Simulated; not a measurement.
# AlClFH₂N: what the fields show

The calculation's input:

```
crystal:
  periodic: [false, false, false]
  atoms:
    - {symbol: N, position_ang: [-0.112271, 0.982553, -0.025794]}
    - {symbol: Al, position_ang: [0.152507, -0.739085, 0.092268]}
    - {symbol: F, position_ang: [1.041755, -1.345498, 1.331111]}
    - {symbol: Cl, position_ang: [-0.641135, -2.049374, -1.313605]}
    - {symbol: H, position_ang: [0.246294, 1.661487, 0.624758]}
    - {symbol: H, position_ang: [-0.645149, 1.426016, -0.754937]}
basis:
  gaussian: {orbitals: def2-TZVPP}
hamiltonian: {xc: pbe0, dispersion: d4}
output: {orbitals: {seedname: orbitals}}
```

Command:

```sh
dft run in.yaml --threads 2 --pin off --events-out ev --progress --plain --max-ram 32768MiB --backend cpu
```

Geometry: PBE0-D4/def2-TZVP.

Theory: RKS PBE0-D4/def2-TZVPP.

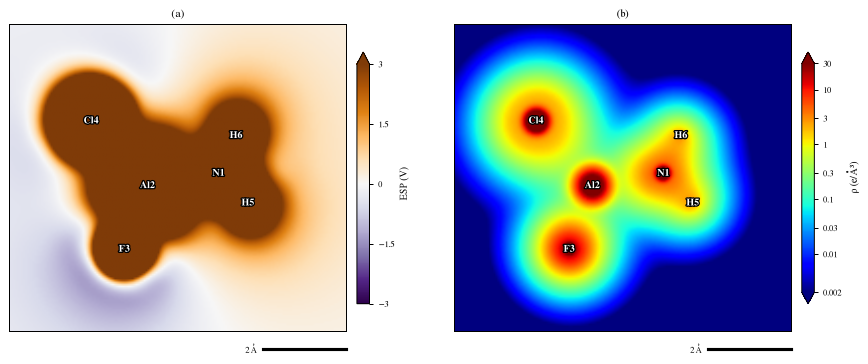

Figure 1. (a) molecular electrostatic potential; (b) total electron density on the molecular plane.

### Describe what can be read from this map.

Atoms in the plane: N, Al, F, Cl and H. Al–F (1.64 Å): the density is about 0.93 e/Å³ at the midpoint. Al–N (1.75 Å): the density is about 0.92 e/Å³ at the midpoint. Al–Cl (2.08 Å): ρ is about 0.76 e/Å³ halfway. N–H (1.01 Å): the density is about 2.9 e/Å³ at the midpoint. In this plane, outside the dense part of the molecule, the potential is most negative (−1.3 V) near F3.

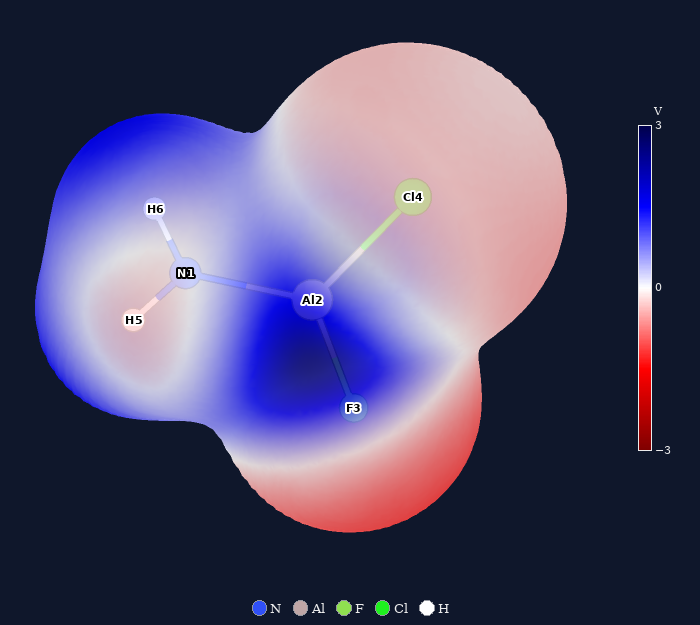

Figure 2. The electrostatic potential painted on the density surface at 0.001 e/bohr³, seen at a tilt; red is negative and blue positive.

### Where is the surface potential most negative and most positive?

The most negative region (about −1.1 V) lies over F3, the most positive (about +2.5 V) over Al2.

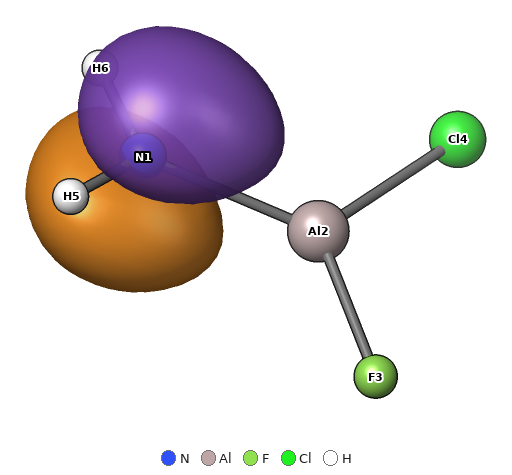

Figure 3. One frontier orbital at ±0.2 Å⁻³ᐟ² (orange and purple are the two phases), seen at an oblique angle.

### Which orbital is it: HOMO or LUMO?

The HOMO, at −8.03 eV. Its weight (Hirshfeld) is mainly on N1 (about 70 %); it changes sign across the molecular plane (π type).

Timing: a run of the PBE0-D4/def2-TZVPP single point behind this (6 atoms in its input) took 2.1 s of wall time on 2 threads (processor not recorded). The program was a development build.
